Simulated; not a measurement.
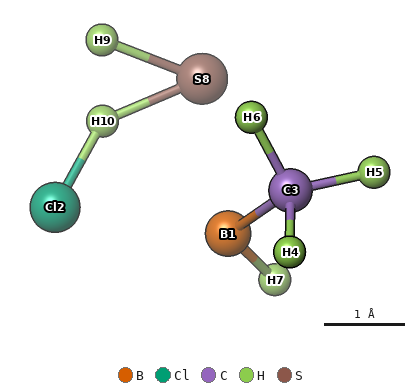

Fig. 1: The input geometry (ball-and-stick view, seen at a tilt; atoms are numbered from 1 in the order of the input).

# Geometry relaxation of CH6BClS (part 1 of 2)

The run: geometry relaxation of CH6BClS. Method and program: RKS BHLYP/6-31G*.

The input holds or restrains some coordinates. It belongs to a series of runs on one base structure; here: pulled along the bonds that form and break, towards end B. Figures and captions count atoms from 1; the log counts them from 0 in places.

What the program printed
```
The last accepted step is kept in [file] (removed where the run ends without a failure and the disk answers)
Engine: dft, aarch64-unknown-linux-gnu
Functional definition: BHLYP
  parameter a = 0.5
  exchange = (1 - a)*b88_x + a*exact_x
  correlation = lyp_c
894 factors; integrals over basis functions are off by at most 6.9e-4 eV
mean field evaluation 1: about -25159.6715 eV, gradient 3.2e1 eV
mean field evaluation 2: about -25160.7778 eV, gradient 2.4e1 eV
mean field evaluation 4: about -25162.2612 eV, gradient 9.8e-1 eV
mean field evaluation 8: about -25162.3109 eV, gradient 2.1e-2 eV
mean field evaluation 16: about -25162.3109 eV, gradient 3.3e-5 eV
mean field -25162.31087193 eV, -924.6978689167 hartree, gradient 3.3e-5 eV, S^2 0.000000; 0 other end points of the search recorded, 0 dependent functions left out
the calculation of the forces begins
reference -25162.31102757 eV, -924.6978746362 hartree; 25, 25 occupied and 55, 55 virtual orbitals, 894 factors
relax step   1: F+E_penalty+E_count = -25162.31087193 eV  Δ(F+E_penalty+E_count) = +0.000e0 eV  max|allowed force component| = 7.970e0 eV/Å  E_restraint = 34.37432780 eV  max|allowed force component, restraints' pulls added| = 3.679e1 eV/Å  Δτ_max = 0.0000 Å  (26 SCF iters, accepted)
  distance B 0 - S 7 = 2.1901 Å
  distance H 9 - Cl 1 = 1.3431 Å
  distance B 0 - Cl 1 = 2.2100 Å
  distance H 9 - S 7 = 1.3841 Å
these checks for a lower state are left out or cut short: starts, cluster_reference, orbital_swaps, neighbouring_geometries, increment
894 factors; integrals over basis functions are off by at most 7.4e-4 eV
mean field -25164.23273590 eV, -924.7684961149 hartree, gradient 1.9e-5 eV, S^2 0.000000; 0 other end points of the search recorded, 0 dependent functions left out
[... from here on the field's lines of each further geometry are left out, up to the last ...]
relax step   2: F+E_penalty+E_count = -25164.23273590 eV  Δ(F+E_penalty+E_count) = -1.922e0 eV  max|allowed force component| = 3.507e0 eV/Å  E_restraint = 17.12513264 eV  max|allowed force component, restraints' pulls added| = 2.374e1 eV/Å  Δτ_max = 0.1950 Å  (35 SCF iters, accepted)
relax step   3: F+E_penalty+E_count = -25165.02775621 eV  Δ(F+E_penalty+E_count) = -7.950e-1 eV  max|allowed force component| = 3.809e0 eV/Å  E_restraint = 5.98703524 eV  max|allowed force component, restraints' pulls added| = 1.353e1 eV/Å  Δτ_max = 0.1947 Å  (30 SCF iters, accepted)
relax step   4: F+E_penalty+E_count = -25165.67193334 eV  Δ(F+E_penalty+E_count) = -6.442e-1 eV  max|allowed force component| = 3.858e0 eV/Å  E_restraint = 1.03580788 eV  max|allowed force component, restraints' pulls added| = 5.728e0 eV/Å  Δτ_max = 0.1946 Å  (29 SCF iters, accepted)
relax step   5: F+E_penalty+E_count = -25166.49464771 eV  Δ(F+E_penalty+E_count) = -8.227e-1 eV  max|allowed force component| = 1.999e0 eV/Å  E_restraint = 0.06951696 eV  max|allowed force component, restraints' pulls added| = 1.999e0 eV/Å  Δτ_max = 0.1949 Å  (30 SCF iters, accepted)
relax step   6: F+E_penalty+E_count = -25166.94249865 eV  Δ(F+E_penalty+E_count) = -4.479e-1 eV  max|allowed force component| = 1.574e0 eV/Å  E_restraint = 0.03155056 eV  max|allowed force component, restraints' pulls added| = 1.021e0 eV/Å  Δτ_max = 0.1943 Å  (28 SCF iters, accepted)
relax step   7: F+E_penalty+E_count = -25167.18877537 eV  Δ(F+E_penalty+E_count) = -2.463e-1 eV  max|allowed force component| = 1.581e0 eV/Å  E_restraint = 0.02747942 eV  max|allowed force component, restraints' pulls added| = 1.243e0 eV/Å  Δτ_max = 0.1950 Å  (28 SCF iters, accepted)
relax step   8: F+E_penalty+E_count = -25167.39455740 eV  Δ(F+E_penalty+E_count) = -2.058e-1 eV  max|allowed force component| = 1.665e0 eV/Å  E_restraint = 0.02298378 eV  max|allowed force component, restraints' pulls added| = 8.702e-1 eV/Å  Δτ_max = 0.1950 Å  (29 SCF iters, accepted)
relax step   9: F+E_penalty+E_count = -25167.52500561 eV  Δ(F+E_penalty+E_count) = -1.304e-1 eV  max|allowed force component| = 1.555e0 eV/Å  E_restraint = 0.03049382 eV  max|allowed force component, restraints' pulls added| = 6.736e-1 eV/Å  Δτ_max = 0.1748 Å  (27 SCF iters, accepted)
relax step  10: F+E_penalty+E_count = -25167.61988330 eV  Δ(F+E_penalty+E_count) = -9.488e-2 eV  max|allowed force component| = 1.408e0 eV/Å  E_restraint = 0.03517723 eV  max|allowed force component, restraints' pulls added| = 8.215e-1 eV/Å  Δτ_max = 0.1926 Å  (28 SCF iters, accepted)
relax step  11: F+E_penalty+E_count = -25167.66774542 eV  Δ(F+E_penalty+E_count) = -4.786e-2 eV  max|allowed force component| = 1.338e0 eV/Å  E_restraint = 0.03921960 eV  max|allowed force component, restraints' pulls added| = 2.862e-1 eV/Å  Δτ_max = 0.1997 Å  (27 SCF iters, accepted)
relax step  12: F+E_penalty+E_count = -25167.68234527 eV  Δ(F+E_penalty+E_count) = -1.460e-2 eV  max|allowed force component| = 1.277e0 eV/Å  E_restraint = 0.04191715 eV  max|allowed force component, restraints' pulls added| = 2.798e-1 eV/Å  Δτ_max = 0.1999 Å  (28 SCF iters, accepted)
relax step  13: F+E_penalty+E_count = -25167.67523544 eV  Δ(F+E_penalty+E_count) = +7.110e-3 eV  max|allowed force component| = 1.451e0 eV/Å  E_restraint = 0.03243822 eV  max|allowed force component, restraints' pulls added| = 4.410e-1 eV/Å  Δτ_max = 0.1041 Å  (28 SCF iters, accepted)
relax step  14: F+E_penalty+E_count = -25167.68446658 eV  Δ(F+E_penalty+E_count) = -9.231e-3 eV  max|allowed force component| = 1.335e0 eV/Å  E_restraint = 0.03823852 eV  max|allowed force component, restraints' pulls added| = 1.529e-1 eV/Å  Δτ_max = 0.0388 Å  (28 SCF iters, accepted)
the calculation of the forces begins
reference -25167.68723599 eV, -924.8954466516 hartree; 25, 25 occupied and 55, 55 virtual orbitals, 894 factors
relax step  15: F+E_penalty+E_count = -25167.68707557 eV  Δ(F+E_penalty+E_count) = -2.609e-3 eV  max|allowed force component| = 1.302e0 eV/Å  E_restraint = 0.04042013 eV  max|allowed force component, restraints' pulls added| = 6.662e-2 eV/Å  Δτ_max = 0.0151 Å  (24 SCF iters, accepted)
  distance B 0 - S 7 = 1.8602 Å
  distance H 9 - Cl 1 = 1.3284 Å
  distance B 0 - Cl 1 = 3.0685 Å
  distance H 9 - S 7 = 2.6016 Å
894 factors; integrals over basis functions are off by at most 8.2e-4 eV
mean field evaluation 128: about -25167.6871 eV, gradient 4.3e-4 eV
```

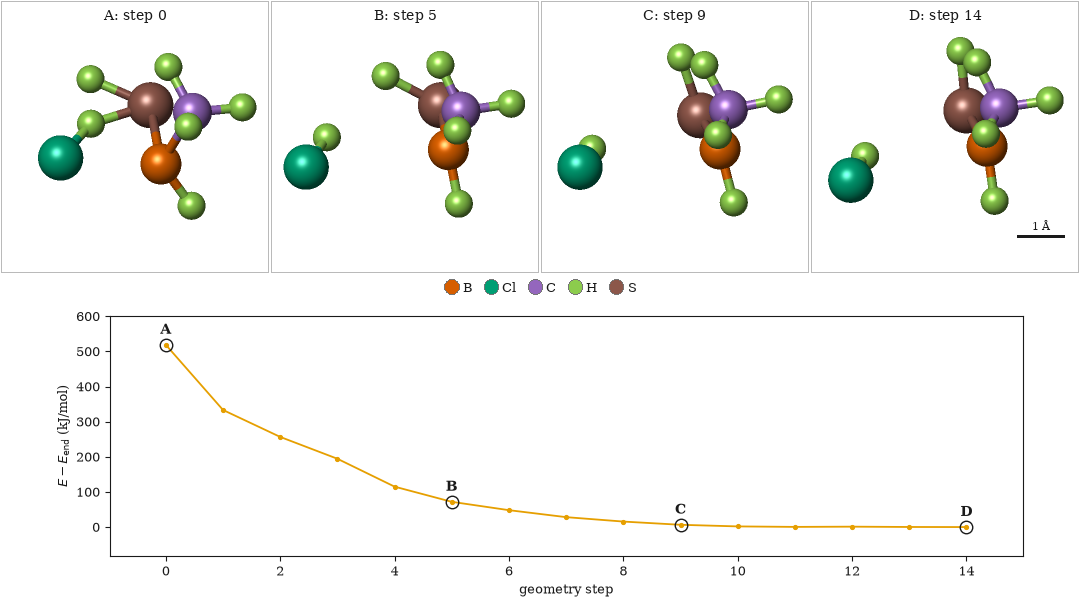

Fig. 2: Frames of the restrained relaxation (ball-and-stick view, seen at a tilt) above the curves, on which the letters mark them (the first geometry is step 0 here and step 1 in the log).

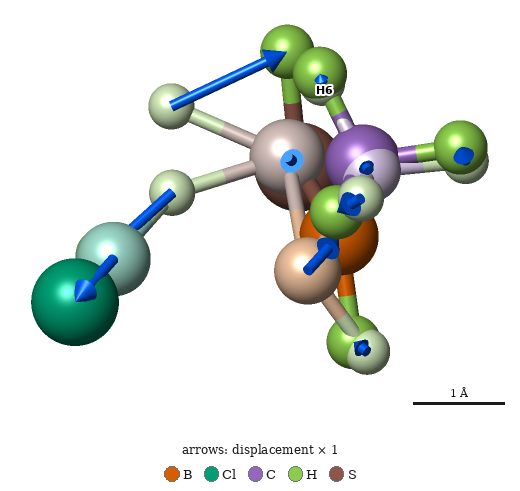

Fig. 3: Start (faint) and end (solid) with the displacements as blue arrows, at true length (ball-and-stick view, seen at a tilt). The two geometries are laid on each other by the best rigid fit. Over 14 geometry steps the energy falls by 518.7 kJ/mol. The largest force component goes from 8 to 1.3 eV/Å. The atom that moves furthest after the best rigid fit is H9 (1.42 Å). By element the largest moves are H 1.42 Å, Cl 0.89 Å, B 0.70 Å, S 0.37 Å, C 0.16 Å. Among the contacts that change: S8–H10 1.384 → 2.602 Å, B1–S8 2.190 → 1.860 Å, S8–H9 1.400 → 1.339 Å, B1–C3 1.600 → 1.557 Å. Bonds break: S8–H10 (1.38 → 2.60 Å). Among the angles that change: C3–B1–S8 96.8° → 123.7°, H7–B1–S8 101.3° → 112.5°, B1–S8–H9 109.5° → 99.2°. (Atoms are counted from 1 in the order of the input.)

```
mean field -25167.68707557 eV, -924.8954407563 hartree, gradient 1.0e-5 eV, S^2 0.000000; 1 other end points of the search recorded, 0 dependent functions left out
the calculation of the forces begins
reference -25167.68723599 eV, -924.8954466516 hartree; 25, 25 occupied and 55, 55 virtual orbitals, 894 factors
Total energy: -25167.68723599 eV, -924.8954466516 hartree
Atom 0 at     0.030627     0.640520    -0.210337 Å, force    -0.104209     0.918970     0.157277 eV/Å
Atom 1 at    -0.006763    -0.761566     2.518826 Å, force    -0.250479     1.174965     0.158485 eV/Å
Atom 2 at     1.408221     0.095217    -0.689310 Å, force     0.008914     0.012007    -0.005275 eV/Å
Atom 3 at     1.466164    -0.986022    -0.594709 Å, force    -0.000316     0.004102     0.003158 eV/Å
Atom 4 at     1.494684     0.319586    -1.756350 Å, force    -0.003006    -0.012728     0.010685 eV/Å
Atom 5 at     2.269277     0.538643    -0.195794 Å, force    -0.007940    -0.003282    -0.007721 eV/Å
Atom 6 at    -0.995333     0.079883    -0.391812 Å, force    -0.000810     0.004244    -0.012966 eV/Å
Atom 7 at    -0.202828     2.317601     0.559888 Å, force     0.139229    -0.790761    -0.371244 eV/Å
Atom 8 at     1.079221     2.691517     0.652102 Å, force    -0.026297    -0.005286    -0.010944 eV/Å
Atom 9 at    -0.258970     0.541321     2.459897 Å, force     0.244913    -1.302231     0.078546 eV/Å
Dipole moment:     0.264649     0.148368    -0.167057 e Å
```

Trajectory as extended XYZ (Å, eV, eV/Å), 15 frames, from step=1 to step=15
```
10
Properties=species:S:1:pos:R:3:forces:R:3 step=1 energy=-25162.31087
B     0.0000    0.0000    0.0000    1.4874   3.3717  -0.2045
Cl    0.0000    0.0000    2.2100   -0.5259  -7.9697   2.0642
C     1.3856    0.0000   -0.8000    0.3241  -1.4675   1.1448
H     1.7152   -1.0462   -0.9702    0.0958   0.6835  -0.2457
H     1.2491    0.5080   -1.7774   -0.0816  -0.3499   0.7450
H     2.1552    0.5381   -0.2082   -0.3943  -0.6210  -0.7399
H    -1.0305    0.0000   -0.5950   -0.2936  -0.6700   1.0876
S     0.0982    2.0760    0.6906    0.0065   5.7627  -4.0233
H     0.6507    2.1151    1.9763    1.0934   1.8226  -1.8119
H     0.0608    1.2857    1.8263   -1.7118  -0.5623   1.9835
10
Properties=species:S:1:pos:R:3:forces:R:3 step=2 energy=-25164.23274
B     0.0132    0.1054   -0.1122    1.0479   3.5069  -0.0357
Cl   -0.0048   -0.0815    2.3871   -0.2969  -2.5065   0.6899
C     1.3979   -0.0082   -0.8028    0.4648  -1.2354   0.7534
H     1.7169   -1.0448   -0.9727    0.0815   0.3568  -0.2753
H     1.2512    0.5041   -1.7719    0.1149  -0.2535   0.4398
H     2.1542    0.5329   -0.2139   -0.1958  -0.4706  -0.6106
H    -1.0427   -0.0058   -0.5938   -0.5386  -0.7863   0.5955
S     0.1109    2.1434    0.5344    0.1380   1.3883   0.5459
H     0.6488    2.1319    1.9263    0.0125   1.2202  -2.9928
H     0.0386    1.1993    1.9720   -0.8283  -1.2199   0.8900
10
Properties=species:S:1:pos:R:3:forces:R:3 step=3 energy=-25165.02776
B     0.0245    0.2269   -0.2180    0.3782   2.9019   0.2359
Cl   -0.0101   -0.1355    2.5225   -0.2129  -1.1768   0.5153
C     1.4061   -0.0179   -0.8009    0.5808  -0.8630   0.2878
H     1.7170   -1.0445   -0.9752   -0.0012   0.0285  -0.2457
H     1.2549    0.5002   -1.7680    0.3312  -0.2110   0.2422
H     2.1537    0.5287   -0.2202    0.0048  -0.3363  -0.4936
H    -1.0505   -0.0169   -0.5900   -0.3759  -0.6728   0.2762
S     0.1252    2.1842    0.3791    0.1909   0.2636   2.4643
H     0.6386    2.1409    1.8784   -0.4554   0.9162  -3.8085
H     0.0249    1.1105    2.1448   -0.4406  -0.8503   0.5262
10
Properties=species:S:1:pos:R:3:forces:R:3 step=4 energy=-25165.67193
B     0.0319    0.3540   -0.2929   -0.0544   1.3165   0.2819
Cl   -0.0182   -0.2122    2.6256   -0.1073  -0.4101   0.3230
C     1.4136   -0.0281   -0.7967    0.1822  -0.2611   0.0897
H     1.7127   -1.0491   -0.9796   -0.1381  -0.1947  -0.1276
H     1.2681    0.4950   -1.7649    0.4736  -0.1902   0.0822
H     2.1598    0.5219   -0.2306    0.2368  -0.2314  -0.3632
H    -1.0508   -0.0281   -0.5828    0.1674  -0.2085   0.1555
S     0.1356    2.2200    0.2699    0.0998   0.3686   3.0524
H     0.6232    2.1590    1.7774   -0.5792   0.4895  -3.8576
H     0.0085    1.0442    2.3271   -0.2808  -0.6788   0.3638
```

Cost: the BHLYP/6-31G* relaxation behind this (10 atoms in its input) needed 58 s of wall time on one thread of Arm Neoverse V2, with a peak memory of 0.16 GiB. The command was `dft run input.yaml --threads 1 --pin off --max-ram 2048MiB --backend cpu --events-out ev --progress --plain --runs-dir out`. The host was shared with other jobs. The program was a development build.
